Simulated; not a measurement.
# Single-point calculation, with input and output: GdTe

GdTe (2 atoms in the cell), computed with DFT PBE+U, scalar-relativistic, plane waves, PAW, Ueff = 6 eV on Gd f, spin-polarised.

The structure was built on a prototype by a generator; it need not be a known phase. It belongs to a series of runs on one base structure; here: coarse mesh, to find the state of the open shells. Figures and captions count atoms from 1; the log counts them from 0 in places.

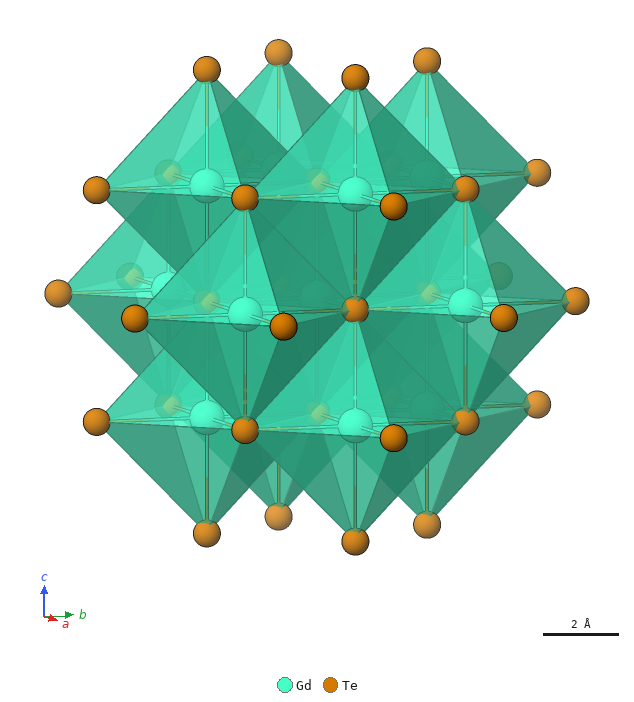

**Figure 1.** The structure as given in the input (polyhedral view of the cell 4 times as large as that of the calculation, set on its symmetry axes, seen slightly off an axis; polyhedra are completed across the faces of the cell).

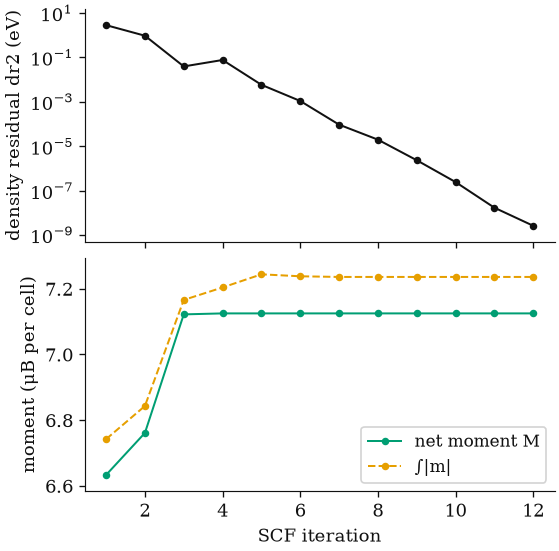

**Figure 2.** Convergence of the self-consistent field: density residual dr2 and magnetic moment against the SCF iteration. The residual falls almost steadily, with no more than small rises. The net moment goes from 6.6 to 7.1 μB per cell.

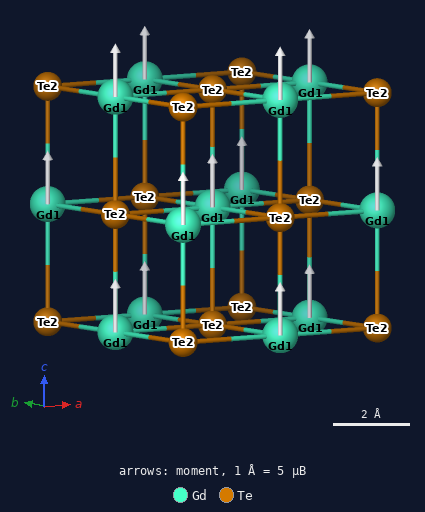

**Figure 3.** Magnetic moments of the sites as white arrows (ball-and-stick view of the cell 4 times as large as that of the calculation, set on its symmetry axes, seen at an oblique angle; atoms are numbered from 1 in the order of the input); small moments hardly show. The run is collinear, so the axis drawn is arbitrary. Site moments: Gd1 (7.08 μB); Te2 (−0.05 μB). They are counted near the atoms and needn't add up to the moment of the cell.

The input that produced these results follows, with the program's output.

Input file:
```yaml
crystal:
  lattice:
    - [0.0, 3.1173345893, 3.1173345893]
    - [3.1173345893, 0.0, 3.1173345893]
    - [3.1173345893, 3.1173345893, 0.0]
  atoms:
    - { symbol: Gd, position: [0.5, 0.5, 0.5], spin: 0.5 }
    - { symbol: Te, position: [0.0, 0.0, 0.0] }
basis:
  ecutwfc: 420
  ecutrho_ratio: 4
kpoints:
  mp_grid: { grid: [4, 4, 4] }
hamiltonian:
  xc: pbe
  hubbard: { sites: [{ species: Gd, l: f, u_eff: 6.0 }] }
scf:
  occupations: { method: gaussian, width: 0.05 }
output:
  forces: true
  stress: true
  eigenvalues: true
  populations: true
  hubbard: { sites: [{ species: Gd, l: f }] }
magnetization:
  spin_polarized: true
```

Launch command:
```bash
dft run input.yaml --threads 2 --pin off --max-ram 2662MiB --backend cpu --events-out ev --progress --plain --runs-dir out
```

Log:
```
Warning: where an SCF of this run starts from atoms to list the orders of its open shells, Gd (site 0, from 0) starts with 6.64 μB on its 4f shell, in the place of the 0.50 μB that the deck gives it: an open f shell starts with all that it can hold by Hund's first rule. To start from spheres of the given moment, type scf.initial_density.shell_occupations: []
Gd: projections on atomic orbitals take those of the free atom [Kr 4d10] 4f7 5s2 5p6 5d1 6s2, of charge +0.00 (hamiltonian.pseudopotentials.projection_atoms); the dataset's partial waves leave at most 2.5e-4 of an orbital's norm unspanned inside its sphere
Te: projections on atomic orbitals take those of the free atom [Kr] 4d10 5s2 5p4, of charge +0.00 (hamiltonian.pseudopotentials.projection_atoms); the dataset's partial waves leave at most 7.8e-6 of an orbital's norm unspanned inside its sphere
band count auto-derived: 24 (N_el = 34.0; filled up to band 17; 22 by the electrons, moments and atoms)
Engine: dft, aarch64-unknown-linux-gnu
Pseudopotentials: kind: paw
Pseudopotential: Gd, paw, valence charge 18, recommended cutoff 420 eV (normal), Gd.paw
Pseudopotential: Te, paw, valence charge 16, recommended cutoff 420 eV (normal), Te.paw
Functional definition: PBE
  parameter kappa = 0.804
  parameter beta = 0.06672455060314922
  exchange = pbe_x(kappa = kappa, mu = beta*pi^2/3)
  correlation = pbe_c(beta = beta)
Crystal: 2 atoms, lattice volume = 60.587 Å³
Basis set: ecut = 420 eV, 1243 PW (Γ), exchange–correlation on 60×60×60 points (8 copies of the dense FFT grid, shifted against one another)
Bands: 24, of which v1, the nominal top of the filled ones, is band 17 counted from 1 (16 counted from 0)
Symmetry: 48 space group operations
Space group: Fm-3m (ITA 225), of the structure as read, at distance tolerance 3.9e-5 Å
Magnetic group: BNS 225.116 (UNI 1618), of the structure as read, at distance tolerance 3.9e-5 Å
k-points: 8 of 64
Non-local potential: Gd, projectors of the file, l = 0: 3, l = 1: 2, l = 2: 2, l = 3: 3
Non-local potential: Te, projectors of the file, l = 0: 2, l = 1: 2, l = 2: 2, l = 3: 2
PAW form: soft (Blöchl's): semilocal exchange-correlation on the pseudo side does not see the compensation charge
PAW one-centre angular grid: Gd, 590 points (default); XC on 64 Gauss nodes
PAW one-centre angular grid: Te, 590 points (default); XC on 64 Gauss nodes
Initial density: superposition of atomic densities (chi_scale 0.1, normalization cell, long waves kept (reshape's long-wave potential 0.00 eV rms))
Starting moments: Σ|m| = 0.5 μB on 1 of 2 sites
Initial wavefunctions: pseudopotential atomic-orbital guess
Functional: x = pbe(κ = 0.804, μ = 0.2195149727645171), c = pbe(β = 0.06672455060314922)
SCF iter   1: F=—  HF=-16306.699258 eV  |F-HF|=—  |Δ(HF+E_count)|=         —  Δρ=3.09e-2 (↑3.09e-2 ↓2.01e-2)  dr2=2.85e0  dr2_m=3.26e-2  M=6.633 μB ∫|m|=6.742 μB  β_m=0.30  ethr=3.10e-3  ⟨swp⟩=5.6  Hψ=1619  notcnv=0
Mixer restart at iter 1: flushing history
preconditioner: auto → Kerker (q_TF=auto, 2.478 Å⁻¹)  [metal: Δε(μ)=0.042 eV  Ē_g=6.047 eV  σ=0.050 eV  W_gap=0.44  n_scr=14 (ndim 8)  ℏωp=19.1 eV  f_vac=0.000  D(μ)=7.94/eV (n_scr^D=112)]
spin=Collinear: Kerker preconditioning applied to the charge; magnetization (m = ρ↑ − ρ↓) channel mixes plain (no charge-response kernel on spin).
SCF iter   2: F=—  HF=-16310.251656 eV  |F-HF|=—  |Δ(HF+E_count)|=    3.55e0  Δρ=1.87e-2 (↑1.87e-2 ↓1.36e-2)  dr2=9.51e-1  dr2_m=3.93e-2  M=6.761 μB ∫|m|=6.843 μB  β_m=0.60  ethr=3.10e-3  ⟨swp⟩=3.4  Hψ=850  notcnv=0  defer=3
SCF iter   3: F=—  HF=-16314.282578 eV  |F-HF|=—  |Δ(HF+E_count)|=    4.03e0  Δρ=1.24e-2 (↑1.24e-2 ↓1.09e-2)  dr2=3.93e-2  dr2_m=6.90e-2  M=7.122 μB ∫|m|=7.166 μB  β_m=0.57  ethr=2.80e-3  ⟨swp⟩=2.9  Hψ=748  notcnv=0  defer=5
SCF iter   4: F=—  HF=-16314.405572 eV  |F-HF|=—  |Δ(HF+E_count)|=   1.23e-1  Δρ=1.46e-2 (↑2.79e-3 ↓1.46e-2)  dr2=7.67e-2  dr2_m=3.96e-2  M=7.125 μB ∫|m|=7.204 μB  β_m=0.79  ethr=1.15e-4  ⟨swp⟩=3.7  Hψ=1051  notcnv=0  defer=15
SCF iter   5: F=—  HF=-16314.641209 eV  |F-HF|=—  |Δ(HF+E_count)|=   2.36e-1  Δρ=4.50e-3 (↑1.65e-3 ↓4.50e-3)  dr2=5.84e-3  dr2_m=3.69e-3  M=7.125 μB ∫|m|=7.244 μB  β_m=0.70  ethr=1.15e-4  ⟨swp⟩=3.6  Hψ=866  notcnv=0  defer=16
SCF iter   6: F=—  HF=-16314.703834 eV  |F-HF|=—  |Δ(HF+E_count)|=   6.26e-2  Δρ=6.43e-4 (↑5.60e-4 ↓6.43e-4)  dr2=1.09e-3  dr2_m=3.17e-5  M=7.125 μB ∫|m|=7.238 μB  β_m=0.85  ethr=1.72e-5  ⟨swp⟩=2.4  Hψ=820  notcnv=0  defer=16
SCF iter   7: F=—  HF=-16314.706108 eV  |F-HF|=—  |Δ(HF+E_count)|=   2.27e-3  Δρ=1.91e-4 (↑1.91e-4 ↓1.63e-4)  dr2=9.35e-5  dr2_m=2.23e-6  M=7.125 μB ∫|m|=7.236 μB  β_m=0.93  ethr=3.21e-6  ⟨swp⟩=2.1  Hψ=731  notcnv=0  defer=11
SCF iter   8: F=—  HF=-16314.706101 eV  |F-HF|=—  |Δ(HF+E_count)|=   6.87e-6  Δρ=9.31e-5 (↑6.31e-5 ↓9.31e-5)  dr2=1.97e-5  dr2_m=1.03e-6  M=7.125 μB ∫|m|=7.236 μB  β_m=0.95  ethr=2.75e-7  ⟨swp⟩=2.0  Hψ=659  notcnv=0  defer=11
SCF iter   9: F=—  HF=-16314.706104 eV  |F-HF|=—  |Δ(HF+E_count)|=   2.89e-6  Δρ=3.60e-5 (↑1.89e-5 ↓3.60e-5)  dr2=2.33e-6  dr2_m=1.15e-7  M=7.125 μB ∫|m|=7.236 μB  β_m=0.97  ethr=5.81e-8  ⟨swp⟩=2.1  Hψ=641  notcnv=0  defer=11
SCF iter  10: F=—  HF=-16314.706105 eV  |F-HF|=—  |Δ(HF+E_count)|=   4.46e-7  Δρ=2.44e-5 (↑8.13e-6 ↓2.44e-5)  dr2=2.42e-7  dr2_m=1.23e-7  M=7.125 μB ∫|m|=7.236 μB  β_m=0.99  ethr=6.85e-9  ⟨swp⟩=2.0  Hψ=658  notcnv=0  defer=11
SCF iter  11: F=—  HF=-16314.706105 eV  |F-HF|=—  |Δ(HF+E_count)|=   8.64e-7  Δρ=4.06e-6 (↑1.59e-6 ↓4.06e-6)  dr2=1.69e-8  dr2_m=2.06e-9  M=7.125 μB ∫|m|=7.236 μB  β_m=0.99  ethr=7.11e-10  ⟨swp⟩=2.0  Hψ=658  notcnv=0  defer=11
SCF iter  12: F=-16314.706105 eV  HF=-16314.706105 eV  |F-HF|=8.24e-10  |Δ(HF+E_count)|=   1.57e-8  Δρ=1.95e-6 (↑5.23e-7 ↓1.95e-6)  dr2=2.59e-9  dr2_m=5.47e-10  M=7.125 μB ∫|m|=7.236 μB  ethr=4.96e-11  ⟨swp⟩=4.6  Hψ=1381  notcnv=0
SCF 1 converged in 12 iterations: F = -16314.706105 eV  dr2 = 2.59e-9
  greatest PAW one-centre occupation: 0.998 electrons in one spin orbital (limit 2), on the Gd atom at site 0 (counted from 0), in its partial waves of l = 0
SCF converged after 12 iterations
Magnetization: 7.1250 μB (20.5625 up, 13.4375 down)
Absolute magnetization: 7.2362 μB (∫|ρ↑−ρ↓|, with the PAW one-centre terms)
Spin contamination: 0.0112 ħ² per cell (⟨S²⟩ above its minimum at these occupations)
Per-site moments (μB) at R_I (Å): [(7.082267008062482, 1.2859005180862502), (-0.05086457474133107, 1.2859005180862502)]
Free energy (F): -16314.706105 eV
Harris-Foulkes:  -16314.706105 eV  (|F-HF|=8.24e-10)
Internal energy: -16314.702300 eV  (E = F + TS)
E sigma→0 (E₀):  -16314.704203 eV
Entropy (-TS):   -0.003805 eV (-1.903 meV/atom)
Fermi energy:    12.911247 eV
--- Per-component energies (eV) ---
  E_band       = -279.473483
  E_kinetic    = 585.904157
  E_local      = -3243.009165  (includes V_loc(G=0)·N_el)
  E_nonlocal   = -24.390996
  E_hartree    = 1632.297212
  E_xc         = -359.310797
  E_vxc        = -359.491748  (∫ρ·V_xc dr)
  E_hubbard    = 0.096397  (on-site DFT+U / exact-exchange correction)
  E_vhub       = -20.890558  (the Hubbard potential's part of the band-sum identity)
  E_paw        = -11110.555579  (= ΣΔE_a)
  E_vpaw       = -482.191665  (= ΣTr[D̂ρ^β])
  E_aug_tail   = -0.000199  (compensation charges beyond the density's cutoff)
  E_ewald      = -3795.733330
  E_smearing   = -0.003805  (= −TS)
  E_closure    = 0.000000  (closes the sum)
  Σ components = -16314.706105   (vs F -16314.706105, Δ=0.00e0)
--- Forces (eV/Å), atoms counted from 1 ---
  atom   1  Gd     0.00000000     0.00000000     0.00000000
  atom   2  Te    -0.00000000    -0.00000000     0.00000000
  max |Σ_I F_I| component: 3.56e-29 eV/Å
--- Stress (GPa, compression-positive) ---
       -0.120693      -0.000000      -0.000000
        0.000000      -0.120693       0.000000
        0.000000       0.000000      -0.120693
  P = ⅓ Tr σ = -0.1207 GPa (-1.207 kbar)
--- Band table (eV; the first three rows and the last of 16) ---
  k-point 0 ↑: bands = ["-33.6900", "-24.7734", "-24.7734", "-24.7487", "-24.7487", "-24.7487", "-11.0142", "-11.0142", "-11.0142", "-0.0067", "3.5694", "3.5694", "3.5694", "3.5978", "3.6265", "3.6265", "3.6265", "10.9071", "10.9071", "10.9071", "12.4964", "12.4964", "12.4964", "13.0567"]
  k-point 1 ↑: bands = ["-33.6880", "-24.7737", "-24.7737", "-24.7485", "-24.7483", "-24.7483", "-11.0783", "-11.0159", "-11.0159", "0.4485", "3.5880", "3.5880", "3.5930", "3.6091", "3.6139", "3.6139", "3.6273", "8.3917", "9.5399", "9.5399", "13.0424", "13.2810", "13.2810", "15.3557"]
  k-point 2 ↑: bands = ["-33.6860", "-24.7741", "-24.7741", "-24.7483", "-24.7479", "-24.7479", "-11.1408", "-11.0176", "-11.0176", "0.9902", "3.5973", "3.5973", "3.6119", "3.6119", "3.6141", "3.6280", "3.6669", "6.8248", "8.8192", "8.8192", "14.4422", "14.4422", "14.5962", "14.6897"]
  k-point 7 ↓: bands = ["-30.5663", "-24.7830", "-24.7812", "-24.7584", "-24.7584", "-24.7574", "-8.8284", "-8.8284", "-8.7944", "0.8846", "8.5890", "8.7489", "8.7489", "13.9070", "13.9070", "14.7698", "14.8295", "14.8346", "14.8346", "14.9282", "15.0318", "15.1247", "15.1247", "16.2265"]
Occupation matrices written to [file]
--- Löwdin populations: 2 sites ---
  site symbol       q [e]    m [muB]
     0     Gd     17.8659     7.2024
     1     Te     16.0587    -0.0725
  spilling = 0.002218 (of n_electrons = 34.000000)
--- Occupation matrices: 1 shell (run DFT+U table (all-electron-ortho-atomic); ε = 1.47e-3) ---
  Gd0 f_4F: site group Oh (m-3m)
  Gd0 f_4F up     Tr n = 6.9978  λ = 1.000 1.000 1.000 1.000 1.000 1.000 1.000  [7× z3 0.14 (T1u 0.43) T1u(0.43)]
  Gd0 f_4F dn     Tr n = 0.0300  λ = 0.002 0.003 0.003 0.003 0.006 0.006 0.006  [xyz 1.00 (A2u 1.00) A2u(1.00) | 3× z(x2-y2) 0.33 (T2u 1.00) T2u(1.00) | 3× z3 0.33 (T1u 1.00) T1u(1.00)]
  Tr n, λ and their labels are of the run-group-symmetrised matrices; stabiliser: 48 of 96 elements of G0×{1,Θ} (closed), max defect 3.9e-15 at τ = 3.1e-4
```

File populations.tsv:
```
# site	symbol	l	j	q_up	q_dn
# orbitals = lowdin
# n_electrons = 34.000000
# spilling = 0.002218
# projection_atom_Gd: [Kr 4d10] 4f7 5s2 5p6 5d1 6s2
# projection_atom_Te: [Kr] 4d10 5s2 5p4
0	Gd	0_5S	-	0.991235	0.993269
0	Gd	0_6S	-	0.239627	0.222949
0	Gd	1_5P	-	2.996050	2.993479
0	Gd	2_5D	-	1.309031	1.087519
0	Gd	3_4F	-	6.998218	0.034523
1	Te	0_5S	-	0.815430	0.818599
1	Te	1_5P	-	2.179691	2.249282
1	Te	2_4D	-	4.997950	4.997724
```

Results in brief:

- outcome: converged
- space group (tolerance 0.01 Å): Fm-3m (225)
- electrons treated: 34
- free energy: −16314.7061 eV
- Fermi energy: 12.911 eV
- gap on the k-point mesh: none (metallic)
- net moment of the cell: 7.13 μB
- integrated absolute moment: 7.24 μB
- pressure: −0.12 GPa
- largest force (length of the vector): under 0.001 eV/Å
- hardware: 2 threads of Arm Neoverse V1, 24 GiB of memory available, shared host
- wall time: 2.9 s (CPU time 5.2 s)
- peak memory: 0.38 GiB

Remarks:

DFT+U on an f shell has many self-consistent states, and spin–orbit coupling is left out here.
